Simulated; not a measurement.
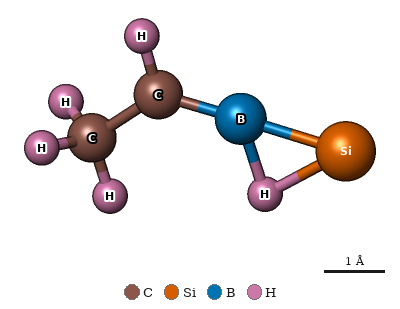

Starting structure of C2H5BSi. The picture is a ball-and-stick view, seen at a tilt.



Computed with RKS PBE0-D4/def2-TZVP.

The input:
```yaml
crystal:
  periodic: [false, false, false]
  atoms:
    - {symbol: C, position_ang: [0.056880, 0.903674, -0.990818]}
    - {symbol: C, position_ang: [0.824515, 0.064263, -0.025360]}
    - {symbol: Si, position_ang: [-0.022684, -2.853486, 1.301051]}
    - {symbol: B, position_ang: [0.464340, -1.217066, 0.560249]}
    - {symbol: H, position_ang: [0.647803, 1.085305, -1.917728]}
    - {symbol: H, position_ang: [-0.913547, 0.455822, -1.278793]}
    - {symbol: H, position_ang: [-0.136179, 1.917274, -0.570424]}
    - {symbol: H, position_ang: [-0.791492, -1.807318, 0.198474]}
    - {symbol: H, position_ang: [1.802363, 0.488796, 0.279573]}
basis:
  gaussian: {orbitals: def2-TZVP}
hamiltonian: {xc: pbe0, dispersion: d4}
relax: {f_tol: 0.005, max_steps: 200}
```

Run as
```bash
dft run in.yaml --threads 2 --pin off --events-out ev --progress --plain --max-ram 4352MiB
```

> Predict the outcome.

Si3 moves most after the best rigid fit: 0.060 Å. By element the largest moves are Si 0.060 Å, H 0.041 Å, B 0.024 Å, C 0.017 Å. Near-neighbour distances that change, for instance: Si3–H8 1.703 → 1.665 Å, Si3–B4 1.861 → 1.840 Å, C2–B4 1.454 → 1.433 Å, C1–H5 1.114 → 1.097 Å. After 6 geometry steps the energy has fallen by 0.93 kcal/mol. The largest force component goes from 0.54 to 0.0012 eV/Å.

History of the run:

| step | E − E(0), kcal/mol | largest force component, eV/Å |
| --- | --- | --- |
| 0 | 0.00 | 0.5361 |
| 1 | -0.83 | 0.2173 |
| 2 | -0.92 | 0.0167 |
| 3 | -0.93 | 0.0273 |
| 4 | -0.93 | 0.0159 |
| 5 | -0.93 | 0.0101 |
| 6 | -0.93 | 0.0012 |

Final geometry:

```xyz
9

C     0.0567    0.8893   -0.9819
C     0.8325    0.0663   -0.0202
Si   -0.0430   -2.8142    1.2602
B     0.4752   -1.1958    0.5557
H     0.6335    1.0578   -1.8994
H    -0.8954    0.4312   -1.2509
H    -0.1409    1.8850   -0.5669
H    -0.7793   -1.7756    0.1870
H     1.7927    0.4933    0.2727
```

The end point in the same view:

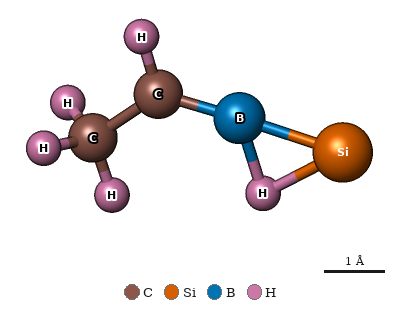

Cost: the PBE0-D4/def2-TZVP run behind this (9 atoms in its input) took 23 s on 2 threads of Arm Neoverse V2. The host was shared, and the program was a development build.
